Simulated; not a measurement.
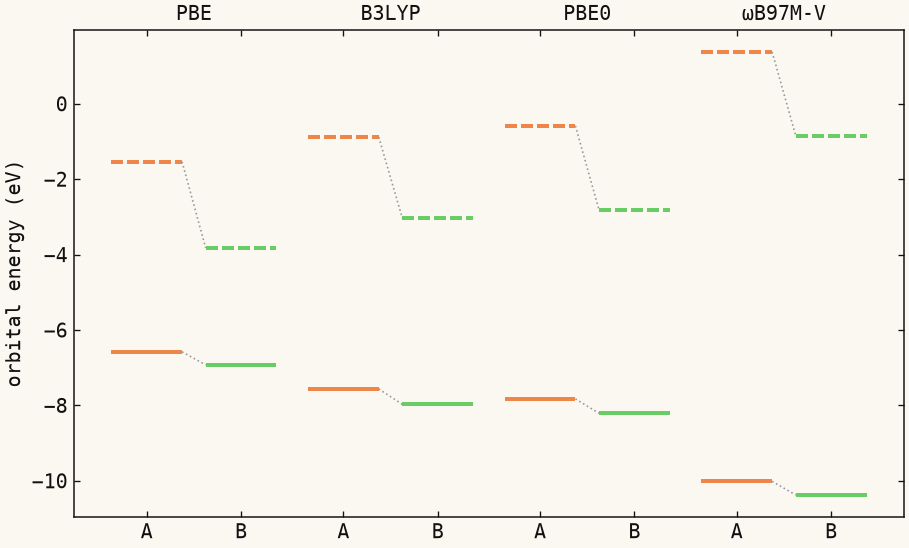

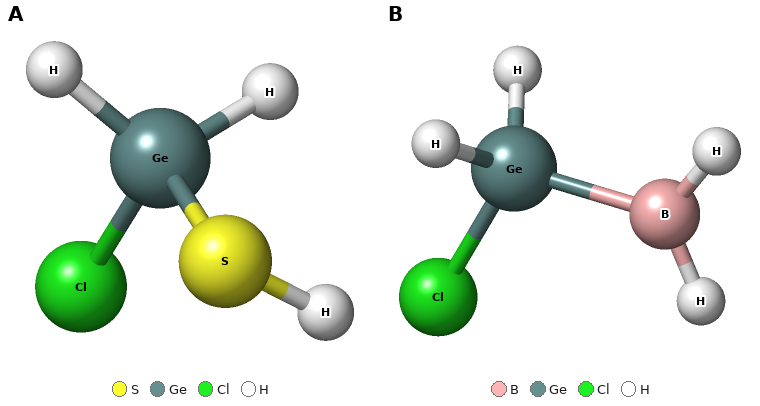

One change: A, GeH₃SCl (SMILES [SH][GeH2][Cl]), becomes B, BGeH₄Cl (SMILES [BH2][GeH2][Cl]). SH on Ge is replaced by BH₂. HOMO (solid) and LUMO (dashed) computed in def2-TZVPP at PBE0-D4/def2-TZVP geometries, both minima by their frequencies, gas phase. Empty levels above zero depend strongly on the basis.

**What does the change do to HOMO and LUMO?**

PBE: the HOMO falls by 0.35 eV, the LUMO falls by 2.29 eV, and the separation goes from 5.04 to 3.10 eV. B3LYP: the HOMO falls by 0.41 eV, the LUMO falls by 2.15 eV, and the separation goes from 6.68 to 4.94 eV. PBE0: the HOMO falls by 0.38 eV, the LUMO falls by 2.23 eV, and the separation goes from 7.24 to 5.39 eV. ωB97M-V: the HOMO falls by 0.36 eV, the LUMO falls by 2.22 eV, and the separation goes from 11.39 to 9.53 eV.

**Do the functionals agree on the effect?**

They agree on the direction for both levels; the HOMO shift lies between −0.41 and −0.35 eV and the LUMO shift between −2.29 and −2.15 eV, while the separations themselves differ by up to 6.4 eV between functionals.
